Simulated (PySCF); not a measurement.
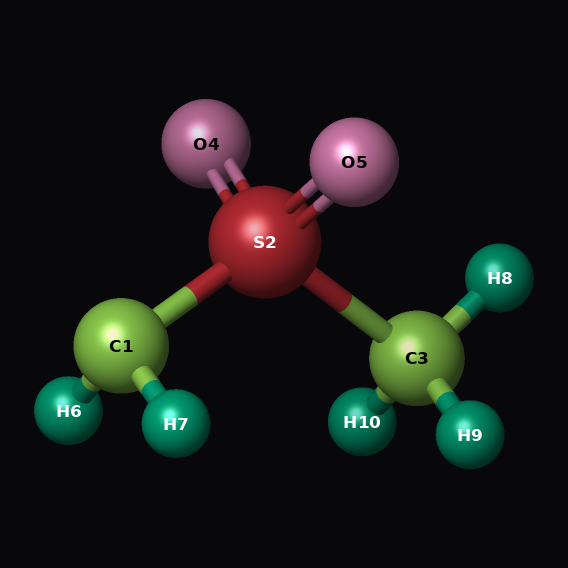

The atoms are numbered. State: charge −1, singlet. The computed structure is the end point of a GFN2-xTB optimisation. No frequency run is at hand to confirm it as a minimum.

What is the geometry at S2?

S2 has 4 neighbours (C1 at 1.70, C3 at 1.90, O4 at 1.47, O5 at 1.47 Å); the arrangement is tetrahedral.

How are the neighbours of atom 3 arranged?

C3 has 4 neighbours (S2 at 1.90, H8 at 1.08, H9 at 1.08, H10 at 1.08 Å); the arrangement is tetrahedral.

What is the geometry at C1?

C1 has 3 neighbours (S2 at 1.70, H6 at 1.09, H7 at 1.09 Å); the arrangement is trigonal pyramidal.

Cost: the TDDFT B3LYP/def2-SVPD run behind this (10 atoms in its input) took 16 s on one thread (processor not recorded).
